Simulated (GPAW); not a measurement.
## Calculation of the molecule and its ions, with input and output: SiCl3 (charge +1)

System: SiCl3, charge +1.
Method: revPBE/real-space grid, scalar-relativistic datasets (GPAW 26.7.0).

The geometry comes from this level: PBE0-D4/def2-TZVP.

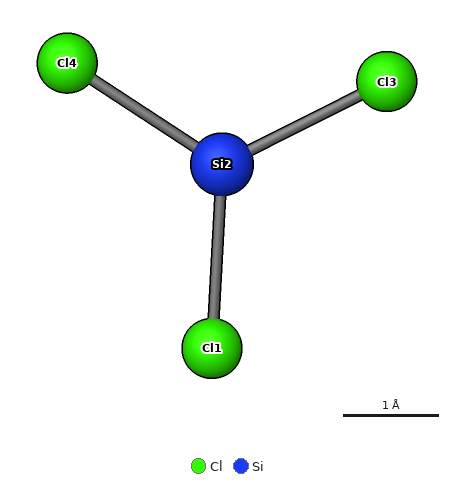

*The structure as given in the input (ball-and-stick view, seen on its broad side; atoms are numbered from 1 in the order of the input).*

Bond lengths as drawn: Cl–Si 1.95 Å.

## Key numbers

- outcome: converged
- ionisation energy: 17.01 eV
- hardware: 1 thread of Arm Neoverse V1, 24 GiB of memory available, shared host
- wall time: 67 s
- peak memory: 0.93 GiB

## The input (molecule.py)
```python
from ase import Atoms
from gpaw import GPAW

molecule = Atoms(['Cl', 'Si', 'Cl', 'Cl'],
    positions=[[ -1.556000,  -0.622300,   0.990900],
               [  0.000000,  -0.000100,  -0.000100],
               [  1.772000,  -0.669600,   0.449500],
               [ -0.216000,   1.292000,  -1.440300]])
molecule.center(vacuum=4.5)

energies = {}
for name, charge, unpaired in [('start', 1, 0), ('oxidised', 2, 1)]:
    molecule.set_initial_magnetic_moments([unpaired / len(molecule)] * len(molecule))
    calc = GPAW(mode='fd',
                h=0.18,
                xc='revPBE',
                charge=charge,
                occupations={'name': 'fermi-dirac', 'width': 0.0, 'fixmagmom': unpaired > 0},
                maxiter=100,
                symmetry='off',
                txt='-')
    molecule.calc = calc
    energies[name] = molecule.get_potential_energy()
    print(f'{name:10} {energies[name]:12.5f} eV')

ip = energies['oxidised'] - energies['start']
print(f'Vertical IP: {ip:.3f} eV')
```

Run as:
```bash
python3 molecule.py
```

## What the program printed
```
__  _  _
 | _ |_)|_||  |
 |__||  | ||/\| - 26.7.0

units:  Angstrom and eV
cores:  1
OpenMP: False

Versions:
  Python: 3.12.14
  ASE:    3.29.0
  Numpy:  2.5.5
  Scipy:  1.18.1
  Libxc:  7.0.0

        _gpaw.cpython-312-aarch64-linux-gnu.so

Input parameters:
  mode=FD(),
  charge=1,
  h=0.18,
  maxiter=100,
  occupations=Occupations(name='fermi-dirac', width=0.0, fixmagmom=False),
  symmetry=Symmetry(point_group=False, time_reversal=False),
  xc=XC(name='revPBE')

Diagonalizing LCAO Hamiltonian
Converting LCAO to fd mode
        .-----------------------------.
       /|                             |
      / |                             |
     /  |                             |
    /   |                             |
   /    |                             |
  /     |                             |
 *      |                             |
 |      |                             |
 |      |                             |
 |      |      Cl  Si  Cl             |
 |      |          Cl                 |
 |      |                             |
 |      |                             |
 |      .-----------------------------.
 |     /                             /
 |    /                             /
 |   /                             /
 |  /                             /
 | /                             /
 |/                             /
 *-----------------------------*

Atoms  # Å, Bohr magnetons
|   | symbol |        x |        y |        z |    initial magnetic moments |
|---|--------|----------|----------|----------|-----------------------------|
| 0 |     Cl | 4.500000 | 4.547300 | 6.931200 | ( 0.0000,  0.0000,  0.0000) |
| 1 |     Si | 6.056000 | 5.169500 | 5.940200 | ( 0.0000,  0.0000,  0.0000) |
| 2 |     Cl | 7.828000 | 4.500000 | 6.389800 | ( 0.0000,  0.0000,  0.0000) |
| 3 |     Cl | 5.840000 | 6.461600 | 4.500000 | ( 0.0000,  0.0000,  0.0000) |

Unit cell  # Å
| periodic |         x |         y |         z |   lengths |    angles |
|----------|-----------|-----------|-----------|-----------|-----------|
|       no | 12.328000 |  0.000000 |  0.000000 | 12.328000 | 90.000000 |
|       no |  0.000000 | 10.961600 |  0.000000 | 10.961600 | 90.000000 |
|       no |  0.000000 |  0.000000 | 11.431200 | 11.431200 | 90.000000 |

Number of symmetries: 1
Symmetry operations  # r_c * U_cc + t_c -> r_c
|   | kind |            matrix            |
|---|------|------------------------------|
| 0 |  E   |  1, 0, 0,  0, 1, 0,  0, 0, 1 |

BZ-sampling:
  Number of BZ points: 1
  Number of IBZ points: 1

  Monkhorst-Pack size: [1, 1, 1]
  Monkhorst-Pack shift: [0, 0, 0]

K-points  # in reciprocal-cell coordinates
|   |                                coordinates |     weight |
|---|--------------------------------------------|------------|
| 0 | (  0.00000000,   0.00000000,   0.00000000) | 1.00000000 |

Uniform wave function grid shape: (np.int64(67), np.int64(59), np.int64(63))
Spin-components: 1 (collinear spins)
Bands:           16
Projectors:      20
Spin-degeneracy: 2
Datatype:        float64

  Storage: CPU
  Wave functions: 31_876_992 bytes (31_876_992 per core)

Parallelization:
  kpt:    1
  domain: 1
  band:   1

Density:
  Valence electrons: 25.0
  Components: 1
  Grid points: [68 60 64]
  Charge: 1.0  # |e|

Potential:
  Grid points: [68 60 64]

species:
  Cl:
    name:    Chlorine
    Z:       17.0
    valence: 7
    core:    10
    charge:  0.0  # [|e|]
    file:    Cl.revPBE.gz
    compensation charges:
      type: gauss
      rc: 0.25  # [Å]
      lmax: 2
    cutoffs:
      filter: 1.40  # [Å]
      core: 1.49  # [Å]
    projectors
    | kind |    occ | energy [eV] | rcut [Å] |
    |------|--------|-------------|----------|
    |   3s |  2.000 |     -20.668 |    0.794 |
    |   3p |  5.000 |      -8.559 |    0.794 |
    |    s |        |       6.544 |    0.794 |
    |    p |        |      18.652 |    0.794 |
    |    d |        |       0.000 |    0.794 |

    Using partial waves for Cl as LCAO basis

  Si:
    name:    Silicon
    Z:       14.0
    valence: 4
    core:    10
    charge:  0.0  # [|e|]
    file:    Si.revPBE.gz
    compensation charges:
      type: gauss
      rc: 0.33  # [Å]
      lmax: 2
    cutoffs:
      filter: 1.86  # [Å]
      core: 2.06  # [Å]
    projectors
    | kind |    occ | energy [eV] | rcut [Å] |
    |------|--------|-------------|----------|
    |   3s |  2.000 |     -10.782 |    1.058 |
    |   3p |  2.000 |      -4.060 |    1.058 |
    |    s |        |      16.430 |    1.058 |
    |    p |        |      23.151 |    1.058 |
    |    d |        |       0.000 |    1.058 |

    Using partial waves for Si as LCAO basis

Reference energy: -45562.427774  # eV

eigensolver:
  PPCG
  Converge bands: occupied
  niter=2

density mixing:
  MSR1-Mixer
  Pratt-step length: 0.05
  Maximum mixing coefficient: 0.75
  Old densities: 10
  SVD Regularization: 0.005
  Good broyden scale: 1.0
  Trust region scale: 1.0
  Backstep threshold: 4.0
  History deletion threshold: 6.0
  Fourier metric: weight=20.0, sigma=0.015

occupation numbers:
  # Zero width

FastPoissonSolver using
    Stencil: 6*3+1=19 point O(h^6) finite-difference Laplacian
    FFT axes: []
    FST axes: [np.int64(1), np.int64(2), np.int64(0)]

xc functional:
  name: revPBE with 2 nearest neighbor stencil
interpolation: tri-quintic # 5. degree polynomial

Initialization done in: 2.165 s

convergence criteria:
- Maximum [total energy] change in last 3 cyles: 0.0005 eV / valence electron
- Maximum integral of absolute [dens]ity change: 0.0001 electrons / valence electron
- Maximum integral of absolute [eigenst]ate change: 4e-08 eV^2 / valence electron
maximum number of iterations: 100

SCF iterations
|iter     |     time |      energy | eigst |  dens |
|---------|----------|-------------|-------|-------|
|iter:   1| 00:00:02 |   -6.957018 | +0.90 |       |
|iter:   2| 00:00:04 |   -6.912799 | -0.05 | -0.87 |
|iter:   3| 00:00:05 |   -6.035545 | +0.62 | -0.91 |
|iter:   4| 00:00:06 |   -5.521040 | +0.08 | -1.17 |
|iter:   5| 00:00:08 |   -5.506360 | -0.88 | -1.56 |
|iter:   6| 00:00:09 |   -5.507504 | -1.31 | -1.86 |
|iter:   7| 00:00:10 |   -5.508196c| -2.14 | -2.51 |
|iter:   8| 00:00:12 |   -5.508334c| -2.82 | -3.11 |
|iter:   9| 00:00:13 |   -5.508349c| -3.65 | -3.49 |
|iter:  10| 00:00:14 |   -5.508355c| -4.15 | -3.91 |
|iter:  11| 00:00:16 |   -5.508356c| -5.15 | -4.53c|
|iter:  12| 00:00:17 |   -5.508356c| -5.78 | -4.81c|
|iter:  13| 00:00:18 |   -5.508356c| -6.72 | -5.32c|
|iter:  14| 00:00:20 |   -5.508356c| -7.31 | -5.72c|
|iter:  15| 00:00:21 |   -5.508356c| -7.80c| -5.96c|

Converged in 15 steps
SCF loop duration: 18.934 s (1.262 s/step)
Energy contributions relative to reference atoms: (reference = -45562.427774)

Energy contributions:
  Kinetic:          10.116446
  Coulomb:          -8.873609
  Zero:              0.469283
  External:          0.000000
  Xc:               -7.220476
  Entropy:           0.000000
  Spinorbit:         0.000000
  ----------------------------
  Free energy:      -5.508356
  Extrapolated:     -5.508356

dipole moment: (6.052839, 5.159401, 5.948641)  # |e|*Ang

Fermi level: -11.483
Eigenvalues  # (at kpt = [0.000, 0.000, 0.000])
| band index |      eig [eV] | occ [0-2] |
|------------|---------------|-----------|
|          0 |       -28.357 |     2.000 |
|        ... |               |           |
|          4 |       -17.007 |     2.000 |
|          5 |       -16.994 |     2.000 |
|          6 |       -15.740 |     2.000 |
|          7 |       -14.844 |     2.000 |
|          8 |       -14.830 |     2.000 |
|          9 |       -14.620 |     2.000 |
|         10 |       -14.602 |     2.000 |
|         11 |       -13.963 |     2.000 |
|         12 |        -9.002 |     0.000 |
|         13 |        -8.624 |     0.000 |
|         14 |        -5.310 |     0.000 |
|         15 |        -5.304 |     0.000 |

Gap: 4.961 eV
Transition (v -> c):
  (s=0, k=0, n=11, [0.00, 0.00, 0.00]) -> (s=0, k=0, n=12, [0.00, 0.00, 0.00])
No difference between direct/indirect transitions
vacuum-level: 0.000  # V
start          -5.50836 eV
  __  _  _
 | _ |_)|_||  |
 |__||  | ||/\| - 26.7.0

units:  Angstrom and eV
cores:  1
OpenMP: False

Versions:
  Python: 3.12.14
  ASE:    3.29.0
  Numpy:  2.5.5
  Scipy:  1.18.1
  Libxc:  7.0.0

        _gpaw.cpython-312-aarch64-linux-gnu.so

Input parameters:
  mode=FD(),
  charge=2,
  h=0.18,
  maxiter=100,
  occupations=Occupations(name='fermi-dirac', width=0.0, fixmagmom=True),
  symmetry=Symmetry(point_group=False, time_reversal=False),
  xc=XC(name='revPBE')

timing:  # [seconds]
  Total: 21.104  # ━━━━━━━━━━━━━━━━━━━━━━━━━━━━━━━━━━━━━━━━━━━━━━━━━━━━━━━━━━
  Init:   2.164  # ━━━━━━
  SCF:   18.934  # ━━━━━━━━━━━━━━━━━━━━━━━━━━━━━━━━━━━━━━━━━━━━━━━━━━━━

Max RSS: 727.172  # MiB

Diagonalizing LCAO Hamiltonian
Converting LCAO to fd mode
        .-----------------------------.
       /|                             |
      / |                             |
     /  |                             |
    /   |                             |
   /    |                             |
  /     |                             |
 *      |                             |
 |      |                             |
 |      |                             |
 |      |      Cl  Si  Cl             |
 |      |          Cl                 |
 |      |                             |
 |      |                             |
 |      .-----------------------------.
 |     /                             /
 |    /                             /
 |   /                             /
 |  /                             /
 | /                             /
 |/                             /
 *-----------------------------*

Atoms  # Å, Bohr magnetons
|   | symbol |        x |        y |        z |    initial magnetic moments |
|---|--------|----------|----------|----------|-----------------------------|
| 0 |     Cl | 4.500000 | 4.547300 | 6.931200 | ( 0.0000,  0.0000,  0.2500) |
| 1 |     Si | 6.056000 | 5.169500 | 5.940200 | ( 0.0000,  0.0000,  0.2500) |
| 2 |     Cl | 7.828000 | 4.500000 | 6.389800 | ( 0.0000,  0.0000,  0.2500) |
| 3 |     Cl | 5.840000 | 6.461600 | 4.500000 | ( 0.0000,  0.0000,  0.2500) |

Unit cell  # Å
| periodic |         x |         y |         z |   lengths |    angles |
|----------|-----------|-----------|-----------|-----------|-----------|
|       no | 12.328000 |  0.000000 |  0.000000 | 12.328000 | 90.000000 |
|       no |  0.000000 | 10.961600 |  0.000000 | 10.961600 | 90.000000 |
|       no |  0.000000 |  0.000000 | 11.431200 | 11.431200 | 90.000000 |

Number of symmetries: 1
Symmetry operations  # r_c * U_cc + t_c -> r_c
|   | kind |            matrix            |
|---|------|------------------------------|
| 0 |  E   |  1, 0, 0,  0, 1, 0,  0, 0, 1 |

BZ-sampling:
  Number of BZ points: 1
  Number of IBZ points: 1

  Monkhorst-Pack size: [1, 1, 1]
  Monkhorst-Pack shift: [0, 0, 0]

K-points  # in reciprocal-cell coordinates
|   |                                coordinates |     weight |
|---|--------------------------------------------|------------|
| 0 | (  0.00000000,   0.00000000,   0.00000000) | 1.00000000 |

Uniform wave function grid shape: (np.int64(67), np.int64(59), np.int64(63))
Spin-components: 2 (collinear spins)
Bands:           16
Projectors:      20
Spin-degeneracy: 1
Datatype:        float64

  Storage: CPU
  Wave functions: 63_753_984 bytes (63_753_984 per core)

Parallelization:
  kpt:    1
  domain: 1
  band:   1

Density:
  Valence electrons: 25.0
  Components: 2
  Grid points: [68 60 64]
  Charge: 2.0  # |e|

Potential:
  Grid points: [68 60 64]

species:
  Cl:
    name:    Chlorine
    Z:       17.0
    valence: 7
    core:    10
    charge:  0.0  # [|e|]
    file:    Cl.revPBE.gz
    compensation charges:
      type: gauss
      rc: 0.25  # [Å]
      lmax: 2
    cutoffs:
      filter: 1.40  # [Å]
      core: 1.49  # [Å]
    projectors
    | kind |    occ | energy [eV] | rcut [Å] |
    |------|--------|-------------|----------|
    |   3s |  2.000 |     -20.668 |    0.794 |
    |   3p |  5.000 |      -8.559 |    0.794 |
    |    s |        |       6.544 |    0.794 |
    |    p |        |      18.652 |    0.794 |
    |    d |        |       0.000 |    0.794 |

    Using partial waves for Cl as LCAO basis

  Si:
    name:    Silicon
    Z:       14.0
    valence: 4
    core:    10
    charge:  0.0  # [|e|]
    file:    Si.revPBE.gz
    compensation charges:
      type: gauss
      rc: 0.33  # [Å]
      lmax: 2
    cutoffs:
      filter: 1.86  # [Å]
      core: 2.06  # [Å]
    projectors
    | kind |    occ | energy [eV] | rcut [Å] |
    |------|--------|-------------|----------|
    |   3s |  2.000 |     -10.782 |    1.058 |
    |   3p |  2.000 |      -4.060 |    1.058 |
    |    s |        |      16.430 |    1.058 |
    |    p |        |      23.151 |    1.058 |
    |    d |        |       0.000 |    1.058 |

    Using partial waves for Si as LCAO basis

Reference energy: -45562.427774  # eV

eigensolver:
  PPCG
  Converge bands: occupied
  niter=2

density mixing:
  MSR1-Mixer
  Pratt-step length: 0.05
  Maximum mixing coefficient: 0.75
  Old densities: 10
  SVD Regularization: 0.005
  Good broyden scale: 1.0
  Trust region scale: 1.0
  Backstep threshold: 4.0
  History deletion threshold: 6.0
  Fourier metric: weight=20.0, sigma=0.015

occupation numbers:
  Fixed magnetic moment: 1.000
  # Zero width

FastPoissonSolver using
    Stencil: 6*3+1=19 point O(h^6) finite-difference Laplacian
    FFT axes: []
    FST axes: [np.int64(1), np.int64(2), np.int64(0)]

xc functional:
  name: revPBE with 2 nearest neighbor stencil
interpolation: tri-quintic # 5. degree polynomial

Initialization done in: 2.607 s

convergence criteria:
- Maximum [total energy] change in last 3 cyles: 0.0005 eV / valence electron
- Maximum integral of absolute [dens]ity change: 0.0001 electrons / valence electron
- Maximum integral of absolute [eigenst]ate change: 4e-08 eV^2 / valence electron
maximum number of iterations: 100

SCF iterations
|iter     |     time |      energy | eigst |  dens |  magmom |
|---------|----------|-------------|-------|-------|---------|
|iter:   1| 00:00:25 |    8.919220 | +1.02 |       |  +0.9966|
|iter:   2| 00:00:27 |    9.003413 | +0.02 | -0.71 |  +0.9968|
|iter:   3| 00:00:30 |   10.176308 | +0.90 | -0.74 |  +0.9991|
|iter:   4| 00:00:32 |   11.130202 | +0.55 | -0.89 |  +0.9991|
|iter:   5| 00:00:35 |   11.374228 | -0.35 | -1.01 |  +0.9993|
|iter:   6| 00:00:37 |   11.497606 | -1.03 | -1.21 |  +0.9996|
|iter:   7| 00:00:40 |   11.498430 | -1.59 | -1.56 |  +0.9998|
|iter:   8| 00:00:42 |   11.503739c| -1.91 | -1.65 |  +0.9999|
|iter:   9| 00:00:45 |   11.504042c| -2.34 | -2.08 |  +1.0000|
|iter:  10| 00:00:48 |   11.504129c| -3.13 | -2.38 |  +1.0000|
|iter:  11| 00:00:50 |   11.504123c| -3.78 | -2.77 |  +1.0000|
|iter:  12| 00:00:53 |   11.504107c| -4.51 | -3.32 |  +1.0000|
|iter:  13| 00:00:55 |   11.504104c| -5.05 | -3.76 |  +1.0000|
|iter:  14| 00:00:58 |   11.504104c| -5.79 | -4.32c|  +1.0000|
|iter:  15| 00:01:01 |   11.504104c| -6.34 | -4.71c|  +1.0000|
|iter:  16| 00:01:03 |   11.504104c| -6.99 | -5.17c|  +1.0000|
|iter:  17| 00:01:05 |   11.504104c| -7.45c| -5.61c|  +1.0000|

Converged in 17 steps
SCF loop duration: 42.271 s (2.487 s/step)
Energy contributions relative to reference atoms: (reference = -45562.427774)

Energy contributions:
  Kinetic:          -6.245364
  Coulomb:          14.426530
  Zero:              0.483819
  External:          0.000000
  Xc:                2.839119
  Entropy:           0.000000
  Spinorbit:         0.000000
  ----------------------------
  Free energy:      11.504104
  Extrapolated:     11.504104

dipole moment: (12.103695, 10.313964, 11.904603)  # |e|*Ang

Total magnetic moment: (0.000000, 0.000000, 1.000000)

Local magnetic moments
|        x |        y |         z |
|----------|----------|-----------|
| 0.000000 | 0.000000 |  0.162695 |  # Cl   0
| 0.000000 | 0.000000 | -0.024684 |  # Si   1
| 0.000000 | 0.000000 |  0.160445 |  # Cl   2
| 0.000000 | 0.000000 |  0.156037 |  # Cl   3

Fermi levels: -14.939, -20.402
Eigenvalues  # (at kpt = [0.000, 0.000, 0.000])
| band index |      eig [eV] | occ [0-1] |      eig [eV] | occ [0-1] |
|------------|---------------|-----------|---------------|-----------|
|          0 |       -34.990 |     1.000 |       -34.705 |     1.000 |
|        ... |               |           |               |           |
|          4 |       -23.387 |     1.000 |       -23.216 |     1.000 |
|          5 |       -23.379 |     1.000 |       -23.208 |     1.000 |
|          6 |       -21.914 |     1.000 |       -21.820 |     1.000 |
|          7 |       -21.576 |     1.000 |       -20.972 |     1.000 |
|          8 |       -21.573 |     1.000 |       -20.960 |     1.000 |
|          9 |       -20.881 |     1.000 |       -20.740 |     1.000 |
|         10 |       -20.874 |     1.000 |       -20.730 |     1.000 |
|         11 |       -20.834 |     1.000 |       -20.074 |     0.000 |
|         12 |       -14.938 |     0.000 |       -14.941 |     0.000 |
|         13 |       -14.714 |     0.000 |       -14.629 |     0.000 |
|         14 |       -11.476 |     0.000 |       -11.329 |     0.000 |
|         15 |       -11.475 |     0.000 |       -11.324 |     0.000 |

Gap: 0.003 eV
Transition (v -> c):
  (s=1, k=0, n=12, [0.00, 0.00, 0.00]) -> (s=0, k=0, n=12, [0.00, 0.00, 0.00])
No difference between direct/indirect transitions
vacuum-level: 0.000  # V
oxidised       11.50410 eV
Vertical IP: 17.012 eV
```
